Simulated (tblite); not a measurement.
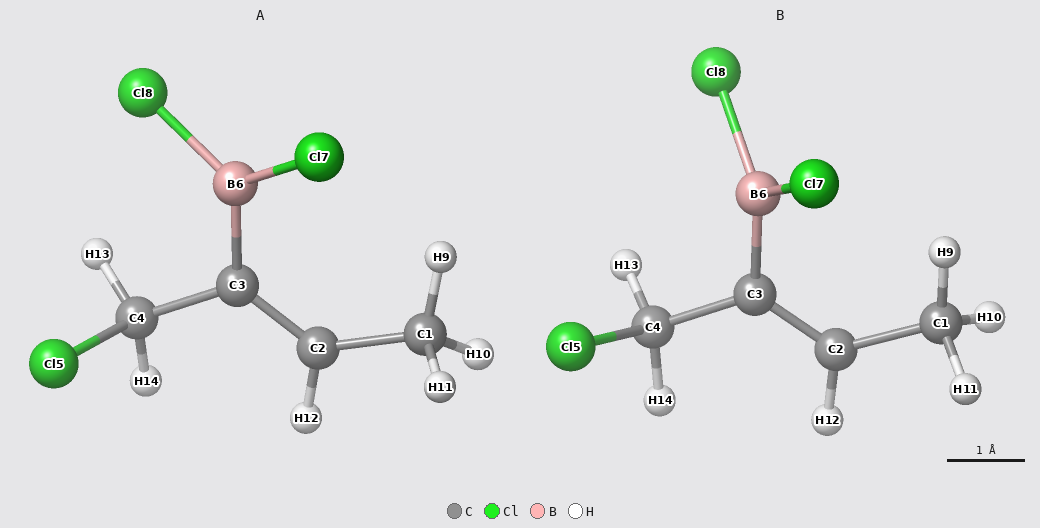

Two geometries of C$_{4}$H$_{6}$BCl$_{3}$, drawn at one scale. One is the start of a relaxation, the other its converged end. The picture is a ball-and-stick view, seen at a tilt.

These are results of GFN2-xTB geometry optimisation, gas phase in tblite 0.8.0, not measurements. 

Which geometry has the lower energy?

Answer. Structure A is the relaxed one. The energy falls by 11.8 kcal/mol in 98 geometry steps. The largest move after the best rigid fit is that of Cl8, 0.86 Å. By element the largest moves are Cl 0.86 Å, H 0.52 Å, C 0.16 Å, B 0.14 Å. Near-neighbour distances that change, for instance: B6–Cl7 1.844 → 1.720 Å, B6–Cl8 1.849 → 1.726 Å, C2–C3 1.305 → 1.344 Å, C4–H14 1.121 → 1.089 Å. Among the angles between lasting bonds that change: Cl5–C4–H13 112.2° → 106.1°, C1–C2–C3 123.2° → 128.5°, C3–C4–H13 106.7° → 112.0°. Among other motions, groups turn about C3–B6 by about 30°. Cost: 0.82 s on 1 thread of Arm Neoverse V1, with other jobs on the host.
